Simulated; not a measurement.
```json
{"atom": "Hf", "x (Å)": "0.0621", "y (Å)": "0.2891", "z (Å)": "-0.1410"}
{"atom": "C", "x (Å)": "0.2953", "y (Å)": "0.3431", "z (Å)": "2.4156"}
{"atom": "C", "x (Å)": "1.6473", "y (Å)": "0.4343", "z (Å)": "3.0581"}
{"atom": "C", "x (Å)": "-0.5447", "y (Å)": "1.4405", "z (Å)": "2.0400"}
{"atom": "C", "x (Å)": "-1.7427", "y (Å)": "0.9243", "z (Å)": "1.4677"}
{"atom": "C", "x (Å)": "-1.6556", "y (Å)": "-0.5044", "z (Å)": "1.4869"}
{"atom": "C", "x (Å)": "-0.4060", "y (Å)": "-0.8565", "z (Å)": "2.0762"}
{"atom": "H", "x (Å)": "2.2715", "y (Å)": "-0.4416", "z (Å)": "2.7943"}
{"atom": "H", "x (Å)": "1.5566", "y (Å)": "0.4689", "z (Å)": "4.1648"}
{"atom": "H", "x (Å)": "2.1804", "y (Å)": "1.3470", "z (Å)": "2.7282"}
{"atom": "H", "x (Å)": "-0.2906", "y (Å)": "2.5004", "z (Å)": "2.1582"}
{"atom": "H", "x (Å)": "-2.5866", "y (Å)": "1.5173", "z (Å)": "1.0935"}
{"atom": "H", "x (Å)": "-2.4227", "y (Å)": "-1.2060", "z (Å)": "1.1360"}
{"atom": "H", "x (Å)": "-0.0291", "y (Å)": "-1.8743", "z (Å)": "2.2291"}
{"atom": "C", "x (Å)": "-0.9813", "y (Å)": "-0.9325", "z (Å)": "-2.1262"}
{"atom": "C", "x (Å)": "-1.1958", "y (Å)": "-2.4178", "z (Å)": "-2.1122"}
{"atom": "C", "x (Å)": "-1.9058", "y (Å)": "0.0695", "z (Å)": "-1.6994"}
{"atom": "C", "x (Å)": "-1.3262", "y (Å)": "1.3559", "z (Å)": "-1.9289"}
{"atom": "C", "x (Å)": "-0.0408", "y (Å)": "1.1555", "z (Å)": "-2.5162"}
{"atom": "C", "x (Å)": "0.1770", "y (Å)": "-0.2470", "z (Å)": "-2.6220"}
{"atom": "H", "x (Å)": "-0.2542", "y (Å)": "-2.9552", "z (Å)": "-1.8870"}
{"atom": "H", "x (Å)": "-1.5615", "y (Å)": "-2.7682", "z (Å)": "-3.1011"}
{"atom": "H", "x (Å)": "-1.9501", "y (Å)": "-2.7146", "z (Å)": "-1.3570"}
{"atom": "H", "x (Å)": "-2.9032", "y (Å)": "-0.1235", "z (Å)": "-1.2843"}
{"atom": "H", "x (Å)": "-1.7886", "y (Å)": "2.3258", "z (Å)": "-1.7053"}
{"atom": "H", "x (Å)": "0.6659", "y (Å)": "1.9421", "z (Å)": "-2.8017"}
{"atom": "H", "x (Å)": "1.0824", "y (Å)": "-0.7326", "z (Å)": "-3.0052"}
{"atom": "C", "x (Å)": "1.4642", "y (Å)": "1.9992", "z (Å)": "-0.0927"}
{"atom": "C", "x (Å)": "2.3157", "y (Å)": "2.8997", "z (Å)": "-0.0377"}
{"atom": "H", "x (Å)": "3.0709", "y (Å)": "3.6752", "z (Å)": "0.0005"}
{"atom": "C", "x (Å)": "1.4677", "y (Å)": "-1.4240", "z (Å)": "-0.1441"}
{"atom": "C", "x (Å)": "2.2957", "y (Å)": "-2.3479", "z (Å)": "-0.1434"}
{"atom": "H", "x (Å)": "3.0327", "y (Å)": "-3.1418", "z (Å)": "-0.1438"}
```

Geometry: PBE-D4/def2-SVP; core potentials replace the inner electrons of Hf.

The calculation used an electronic-structure code, RKS PBE0-D4/def2-TZVP.

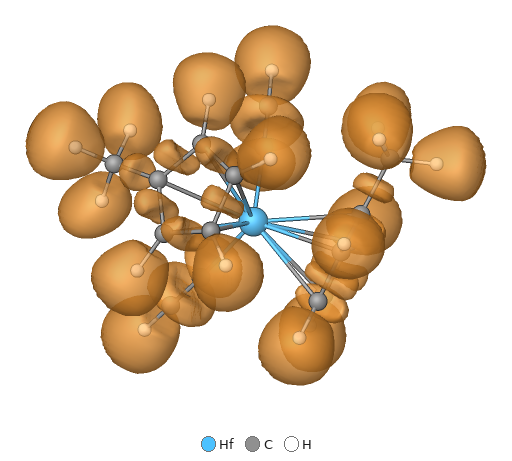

C$_{16}$H$_{16}$Hf (Hf(C5H4Me)2(CCH)2). Isosurface of the electron localisation function at 0.8 (orange), seen across its widest extent. Only the valence region is drawn (cores and ρ < 0.01 e/Å³ removed).

### Describe the localisation domains.

The ELF exceeds this value in 14 regions between bonded C–C atoms (shared pairs), 16 regions around hydrogen nuclei and two lobes of the valence shell of C pointing towards Hf. Along the contacts the grid gives the following. C–C (1.24 Å): the ELF peaks at about 0.90 between the atoms; a short, multiple covalent bond. C–Hf (2.21 Å): the ELF peaks at about 0.95 in the valence shell of C, 0.7 Å from its nucleus, and is about 0.35 at the midpoint.

Timing: the PBE0-D4/def2-TZVP single point behind this (33 atoms in its input) needed 13 s on one NVIDIA H100 GPU, with 2 threads of AMD EPYC 7R13. Launch command: `dft run in.yaml --threads 2 --pin off --events-out ev --progress --plain --max-ram 32768MiB --backend cuda --devices 0, --max-vram 18GiB`. The host and GPU were shared with other jobs. The program was a development build.
